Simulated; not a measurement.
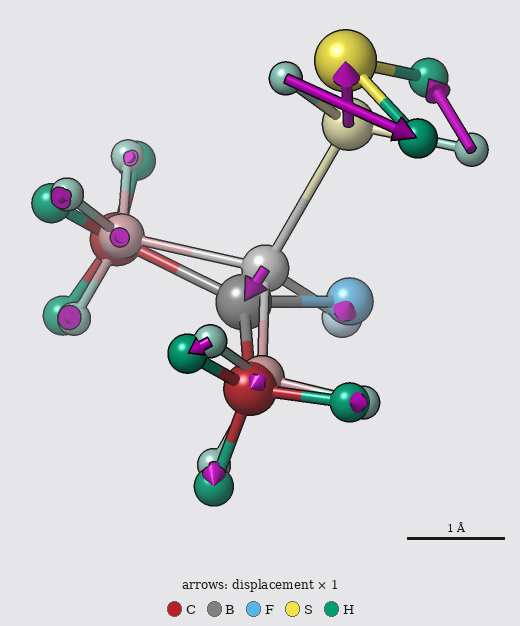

A relaxation of C$_{2}$H$_{8}$BFS (coarse preliminary run). The starting structure is drawn faded, the final one solid; purple arrows show the displacements, at their true length. The two geometries are superimposed by the best rigid fit.

The picture is a ball-and-stick view, seen at a tilt.

The start comes from a force field.

The calculation used RKS PBE-D4/def2-SVP.

Input file:
```yaml
crystal:
  periodic: [false, false, false]
  atoms:
    - {symbol: C, position_ang: [-1.482800, -0.352300, -0.055900]}
    - {symbol: B, position_ang: [-0.061600, 0.203400, -0.443900]}
    - {symbol: C, position_ang: [0.993200, -0.937500, -0.158000]}
    - {symbol: F, position_ang: [0.057900, 0.557200, -1.861100]}
    - {symbol: S, position_ang: [0.347700, 1.716000, 0.536800]}
    - {symbol: H, position_ang: [-1.583200, -0.553800, 1.008700]}
    - {symbol: H, position_ang: [-1.757400, -1.201300, -0.668100]}
    - {symbol: H, position_ang: [-2.234600, 0.507000, -0.289400]}
    - {symbol: H, position_ang: [1.016400, -1.191200, 0.975200]}
    - {symbol: H, position_ang: [2.042100, -0.575100, -0.390700]}
    - {symbol: H, position_ang: [0.786900, -1.842100, -0.726100]}
    - {symbol: H, position_ang: [0.361000, 1.418400, 1.905500]}
    - {symbol: H, position_ang: [1.534700, 2.216600, 0.181800]}
basis:
  gaussian: {orbitals: def2-SVP}
hamiltonian: {xc: pbe, dispersion: d4}
relax: {f_tol: 0.03, max_steps: 200}
```

Launched with:
```bash
dft run in.yaml --threads 4 --pin off --events-out ev --progress --plain --max-ram 10444MiB
```

Which element moves most?

Hydrogen: up to 1.53 Å, against 0.90 Å for sulfur.

Describe the change and its energy.

After 31 accepted moves (38 points after the start) the energy has fallen by 1.377 eV. The largest force component goes from 3.3 to 0.0081 eV/Å. The line search rejected the trial steps at points 7, 12, 17, 18, 23, 26, 32 of the run, counted from 0. The forces were under the threshold at step 13 (counted from 0), but the run went on from there. H12 moves most after the best rigid fit: 1.53 Å. By element the largest moves are H 1.53 Å, S 0.90 Å, B 0.42 Å, F 0.32 Å, C 0.24 Å. Among the contacts that change: B2–S5 1.849 → 3.020 Å, B2–F4 1.466 → 1.360 Å, C1–H8 1.165 → 1.108 Å, C3–H9 1.161 → 1.108 Å. Bonds break: B2–S5 (1.85 → 3.02 Å). Bond angles that change, for instance: H12–S5–H13 109.3° → 91.5°, C1–B2–C3 107.6° → 124.6°, C3–B2–F4 107.2° → 116.9°.

Cost: the run behind this (13 atoms in its input) took 41 s of wall time on 4 threads of Arm Neoverse V2. The host was shared with other jobs. The program was a development build.
